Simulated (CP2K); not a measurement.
# [CH9N2Si2]− (SMILES C[SiH2][N-][SiH2]N) at 3 levels

Aim: a comparison of 3 runs (MNDO, GFN2-xTB, GFN1-xTB) of [CH9N2Si2]−. 

The calculation is run with CP2K 2026.2.

## 1. The system as given

[CH9N2Si2]−: 14 atoms, total charge -1, spin state singlet. As SMILES, `C[SiH2][N-][SiH2]N`. The coordinates come from a GFN2-xTB relaxation. This is one conformer, not always the lowest.

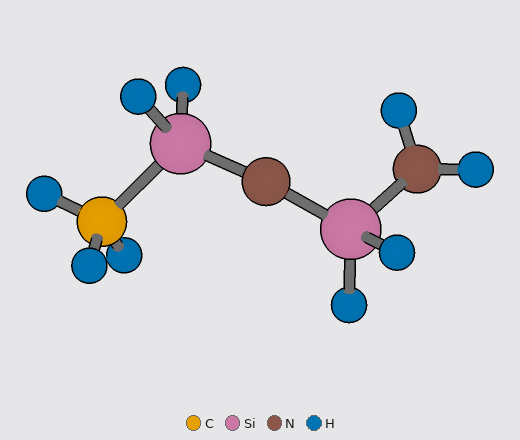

Viewed from a chosen angle; carbon amber, silicon pink, nitrogen brown, hydrogen blue.

## 2. Energy and gradient at MNDO (run 1)

molecule.xyz reads:

```xyz
14

C     -1.551450     1.223270     1.577680
Si     0.268660     0.834200     1.122080
N      0.539360    -0.642070     0.405590
Si     0.290340    -1.439890    -1.038280
N      1.237250    -0.804450    -2.400190
H     -2.161410     1.328800     0.683320
H     -1.652700     2.140110     2.157720
H     -1.978010     0.413660     2.165280
H      1.002010     0.870810     2.424350
H      0.704710     2.106100     0.444350
H      0.703010    -2.868910    -0.850470
H     -1.055860    -1.520410    -1.684000
H      1.735300    -1.510960    -2.924990
H      1.918790    -0.130260    -2.082420
```

calc.inp reads:

```
&GLOBAL
    PROJECT calc
    RUN_TYPE ENERGY_FORCE
    PRINT_LEVEL HIGH
&END GLOBAL

&FORCE_EVAL
    METHOD Quickstep
    &DFT
        CHARGE -1
        MULTIPLICITY 1
        &QS
            METHOD MNDO
            EPS_DEFAULT 1.0E-10
            &SE
                &COULOMB
                    CUTOFF [angstrom] 50
                    RC_RANGE [angstrom] 0
                &END COULOMB
                &EXCHANGE
                    CUTOFF [angstrom] 50
                    RC_RANGE [angstrom] 0
                &END EXCHANGE
            &END SE
        &END QS
        &POISSON
            PERIODIC NONE
            POISSON_SOLVER ANALYTIC
        &END POISSON
        &SCF
            SCF_GUESS ATOMIC
            EPS_SCF 1.0E-06
            MAX_SCF 50
            &OT ON
                MINIMIZER DIIS
                PRECONDITIONER FULL_ALL
                LINESEARCH ADAPT
            &END OT
            &OUTER_SCF
                EPS_SCF 1.0E-06
                MAX_SCF 5
            &END OUTER_SCF
        &END SCF
        &PRINT
            &MOMENTS
                PERIODIC F
                REFERENCE COM
                MAX_MOMENT 1
            &END MOMENTS
            &MO_CUBES
                NLUMO 5
                NHOMO -1
                WRITE_CUBE F
            &END MO_CUBES
            &HIRSHFELD OFF
            &END HIRSHFELD
        &END PRINT
    &END DFT
    &SUBSYS
        &CELL
            ABC [angstrom] 12.1 13 13.3
            PERIODIC NONE
        &END CELL
        &TOPOLOGY
            COORD_FILE_NAME molecule.xyz
            COORD_FILE_FORMAT XYZ
            &CENTER_COORDINATES
            &END CENTER_COORDINATES
        &END TOPOLOGY
    &END SUBSYS
    &PRINT
        &FORCES ON
        &END FORCES
    &END PRINT
&END FORCE_EVAL
```

Run with:

```bash
OMP_NUM_THREADS=1 cp2k.psmp -i calc.inp > calc.out 2>&1
```

The program printed:

```text
CP2K| version string:                                       CP2K version 2026.2
[...]
 GLOBAL| Method name                                                        CP2K
[...]
 GLOBAL| Run type                                                   ENERGY_FORCE
[...]
                             - Atoms:                                         14
[...]
                             - Spherical basis functions:                     29
[...]
 Number of electrons:                                                         32
[...]
     1 OT DIIS     0.15E+00    0.0     0.33604633       -25.0079756614 -2.50E+01
[...]
     8 OT DIIS     0.15E+00    0.0     0.00000057       -31.1383989432 -7.87E-10
  *** SCF run converged in     8 steps ***
  Core-core repulsion energy [eV]:                           2089.06696823438006
  Core Hamiltonian energy [eV]:                             -1329.81353656682563
  Two-electron integral energy [eV]:                        -3213.14471597851525
  Electronic energy [eV]:                                   -2936.38589455608326
  Total energy [eV]:                                         -847.31892632170309
  Atomic reference energy [eV]:                               845.41379116083738
  Heat of formation [kcal/mol]:                               -43.93346398421635
[...]
 *** WARNING in qs_scf_post_se.F:661 :: TOT_DENSITY_CUBE  not implemented ***
 *** for Semi-Empirical calculations!                                     ***
 *** WARNING in qs_scf_post_se.F:667 :: E_DENSITY_CUBE not implemented for ***
 *** Semi-Empirical calculations!                                          ***
[...]
 SE_DIPOLE| Moment [Debye]          0.26107810      -0.55271836       0.94728973
 SE_DIPOLE| Derivative [a.u.]       0.00000000       0.00000000       0.00000000
 *** WARNING in qs_scf_post_se.F:140 :: Printing of MO cube files not ***
 *** implemented for Semi-Empirical method.                           ***
 *** WARNING in qs_scf_post_se.F:154 :: DFT+U not available for ***
 *** Semi-Empirical method.                                     ***
 *** WARNING in qs_scf_post_se.F:161 :: Kinetic energy not available for ***
 *** Semi-Empirical method.                                              ***
[...]
 ENERGY| Total FORCE_EVAL ( QS ) energy [hartree]            -31.138398943223059
 FORCES| Atomic forces [hartree/bohr]
 FORCES|   Atom     x               y               z               |f|
 FORCES|      1  3.60399303E-02 -1.00219205E-02 -1.11875892E-02   3.90445593E-02
 FORCES|      2  4.23005541E-03 -1.17901809E-02  1.19811433E-02   1.73334800E-02
 FORCES|      3 -2.14079457E-02  3.05035295E-02 -3.16845596E-02   4.89149954E-02
 FORCES|      4 -6.60552525E-03 -1.61154097E-02  2.84262523E-02   3.33375346E-02
 FORCES|      5  1.38630989E-02 -7.25326274E-04  8.08715069E-03   1.60659147E-02
 FORCES|      6 -7.22339460E-03  2.22818265E-03 -1.21310511E-02   1.42935170E-02
 FORCES|      7  1.29555692E-03  1.04461631E-02  6.09626569E-03   1.21640967E-02
 FORCES|      8 -4.51454457E-03 -1.05245403E-02  8.29190932E-03   1.41386994E-02
 FORCES|      9 -1.26308316E-02  2.79721101E-03 -2.20556237E-02   2.55697640E-02
 FORCES|     10 -6.74733076E-03 -2.58334409E-02  9.04750467E-03   2.81913193E-02
 FORCES|     11 -8.47644016E-03  2.30996787E-02 -7.56158143E-03   2.57414589E-02
 FORCES|     12  2.01136583E-02  1.91607986E-03  1.65431838E-02   2.61133595E-02
 FORCES|     13 -4.25145967E-03  1.12486912E-02  6.37798911E-03   1.36120060E-02
[...]
 *** WARNING in force_env_methods.F:472 :: To print the stress tensor ***
 *** switch on the virial evaluation with the keyword: STRESS_TENSOR  ***
[...]
```

Run time: 1.1 s. Hardware: 1 thread of Arm Neoverse N1, shared host; peak memory 0.14 GiB.

## 3. A single-point energy at GFN2-xTB (run 2)

molecule.inp reads:

```
&GLOBAL
 PROJECT_NAME molecule
 RUN_TYPE ENERGY
 PRINT_LEVEL MEDIUM
&END GLOBAL

&FORCE_EVAL
 METHOD QS
 &DFT
  CHARGE -1
  &QS
   METHOD XTB
   EPS_DEFAULT 1.0E-12
   &XTB
    GFN_TYPE TBLITE
    &TBLITE
     METHOD GFN2
    &END TBLITE
    CHECK_ATOMIC_CHARGES F
   &END XTB
  &END QS
  &POISSON
   PERIODIC NONE
   POISSON_SOLVER ANALYTIC
  &END POISSON
  &SCF
   SCF_GUESS ATOMIC
   EPS_SCF 1.0E-06
   MAX_SCF 150
   ADDED_MOS 4
   MAX_DIIS 8
   EPS_DIIS 0.01
   &DIAGONALIZATION
    ALGORITHM STANDARD
   &END DIAGONALIZATION
   &MIXING
    METHOD DIRECT_P_MIXING
    ALPHA 0.4
   &END MIXING
  &END SCF
  &PRINT
   &MOMENTS
    PERIODIC F
    REFERENCE COM
    MAX_MOMENT 1
   &END MOMENTS
   &MO ON
    ENERGIES T
    OCCUPATION_NUMBERS T
    NDIGITS 6
    &EACH
     QS_SCF 0
    &END EACH
    ADD_LAST NUMERIC
   &END MO
   &HIRSHFELD OFF
   &END HIRSHFELD
  &END PRINT
 &END DFT
 &SUBSYS
  &CELL
   ABC 14.1 15 15.3
   PERIODIC NONE
  &END CELL
  &COORD
   C      5.619860     9.087670     9.478000
   Si     7.439970     8.698600     9.022400
   N      7.710670     7.222330     8.305910
   Si     7.461650     6.424510     6.862040
   N      8.408560     7.059950     5.500130
   H      5.009900     9.193200     8.583640
   H      5.518610    10.004510    10.058040
   H      5.193300     8.278060    10.065600
   H      8.173320     8.735210    10.324670
   H      7.876020     9.970500     8.344670
   H      7.874320     4.995490     7.049850
   H      6.115450     6.343990     6.216320
   H      8.906610     6.353440     4.975330
   H      9.090100     7.734140     5.817900
  &END COORD
 &END SUBSYS
&END FORCE_EVAL
```

Run with:

```bash
OMP_NUM_THREADS=1 cp2k.psmp molecule.inp > molecule.out
```

The program printed:

```text
CP2K| version string:                                       CP2K version 2026.2
[...]
 GLOBAL| Method name                                                        CP2K
[...]
 GLOBAL| Run type                                                         ENERGY
[...]
                             - Atoms:                                         14
[...]
                             - Spherical basis functions:                     39
[...]
 Number of electrons:                                                         32
[...]
  *** SCF run converged in    20 steps ***
[...]
  Fermi energy:                                                 0.00431413924922
[...]
 TB_DIPOLE| Moment [Debye]          0.79181567      -0.31513088      -0.64404312
 TB_DIPOLE| Derivative [a.u.]       0.00000000       0.00000000       0.00000000
[...]
 ENERGY| Total FORCE_EVAL ( QS ) energy [hartree]            -16.273293098628553
[...]
```

Wall time 0.44 s (1 thread of Arm Neoverse N1, shared host); peak memory 0.14 GiB.

## 4. Energy and gradient at GFN1-xTB (run 3)

molecule.xyz is that of step 2.

calc.py reads:

```python
import numpy as np
from ase.io import read
from ase.calculators.cp2k import CP2K

atoms = read("molecule.xyz")
atoms.set_cell([12.1, 13.0, 13.3])
atoms.center()
cp2k_input = """
&FORCE_EVAL
  METHOD Quickstep
  &DFT
    CHARGE -1
    MULTIPLICITY 1
    # Quickstep
    &QS
      METHOD XTB
      EPS_DEFAULT 1.0E-14
      &XTB
        GFN_TYPE TBLITE
        &TBLITE
          METHOD GFN1
        &END TBLITE
        CHECK_ATOMIC_CHARGES F
      &END XTB
    &END QS
    &POISSON
      PERIODIC NONE
      POISSON_SOLVER ANALYTIC
    &END POISSON
    # self-consistent field
    &SCF
      SCF_GUESS ATOMIC
      EPS_SCF 1.0E-07
      MAX_SCF 150
      ADDED_MOS 8
      &DIAGONALIZATION
        ALGORITHM STANDARD
      &END DIAGONALIZATION
      &MIXING
        METHOD DIRECT_P_MIXING
        ALPHA 0.4
      &END MIXING
    &END SCF
    # extra output
    &PRINT
      &MOMENTS
        PERIODIC F
        REFERENCE COM
        MAX_MOMENT 1
      &END MOMENTS
      &MO ON
        ENERGIES T
        OCCUPATION_NUMBERS T
        NDIGITS 6
        &EACH
          QS_SCF 0
        &END EACH
        ADD_LAST NUMERIC
      &END MO
      &HIRSHFELD OFF
      &END HIRSHFELD
    &END PRINT
  &END DFT
  &SUBSYS
  &END SUBSYS
&END FORCE_EVAL
"""
calc = CP2K(command="cp2k.psmp -s", label="qs", inp=cp2k_input, basis_set=None, basis_set_file=None, potential_file=None, pseudo_potential=None, xc=None, cutoff=None, max_scf=None, charge=None, uks=False,
            force_eval_method=None, print_level="LOW", poisson_solver=None, stress_tensor=False)
atoms.calc = calc
e = atoms.get_potential_energy()
f = atoms.get_forces()
print(f"energy = {e:.6f} eV")
print("forces (eV/angstrom):")
for s, v in zip(atoms.get_chemical_symbols(), f):
    print(f"{s:2s} {v[0]:10.5f} {v[1]:10.5f} {v[2]:10.5f}")
```

Run with:

```bash
OMP_NUM_THREADS=1 python calc.py
```

The program printed:

```text
energy = -473.840959 eV
forces (eV/angstrom):
C     0.17906   -0.06462   -0.02419
Si    0.90958    0.74451    0.66481
N    -0.31161    0.40925   -0.27754
Si   -0.32632   -1.16014   -0.61146
N     0.38403   -0.37286    0.53047
H    -0.29025    0.06424   -0.11727
H    -0.14140    0.16024    0.10495
H    -0.27826   -0.12253    0.16175
H    -0.22982   -0.01131   -0.40847
H    -0.10417   -0.59341    0.17119
H    -0.16831    0.48852   -0.07369
H     0.36298    0.06740    0.45747
H    -0.05290    0.19586   -0.31577
H     0.06739    0.19485   -0.26225
```

qs.out:

```text
CP2K| version string:                                       CP2K version 2026.2
 CP2K| Input file name                                                    qs.inp

[... 19 lines left out ...]
 *** WARNING in qs_kind_types.F:2330 :: Information provided in the input ***
[... 65 lines left out ...]
  Step     Update method      Time    Convergence         Total energy    Change
[... 20 lines left out ...]
  Repulsive potential energy:                                   0.18172994935471
[... 2 lines left out ...]
  Non-self consistent dispersion energy:                       -0.00511215928184
[... 4 lines left out ...]
  Total energy:                                               -17.41333560919804
[... 3 lines left out ...]
 TB_DIPOLE| Ref. Point [Bohr]      12.04194358      12.58148765      12.92662984
[... 2 lines left out ...]
 TB_DIPOLE| Derivative [a.u.]       0.00000000       0.00000000       0.00000000
[... 39 lines left out ...]
 -------------------------------------------------------------------------------
```

Wall time 1.2 s (1 thread of Arm Neoverse N1, shared host); peak memory 0.14 GiB.

## 5. Overview of the runs

```csv
run,level,task,iteration cap,energy (Eh),wall time
1,MNDO,gradient,50,-31.138399,1.1 s
2,GFN2-xTB,energy,150,-16.273293,0.44 s
3,GFN1-xTB,gradient,150,-17.413336,1.2 s
```

## 6. What came out

| quantity | value |
| --- | --- |
| run 3: total energy | -17.41334 Eh |
| run 3: HOMO energy | -5.55 eV |
| run 3: LUMO energy | 0.30 eV |
| run 3: HOMO–LUMO gap | 5.85 eV |

In words: Force-field and semi-empirical energies have zeros of their own, so their totals don't compare. All runs together took 2.7 s, the longest 1.2 s.
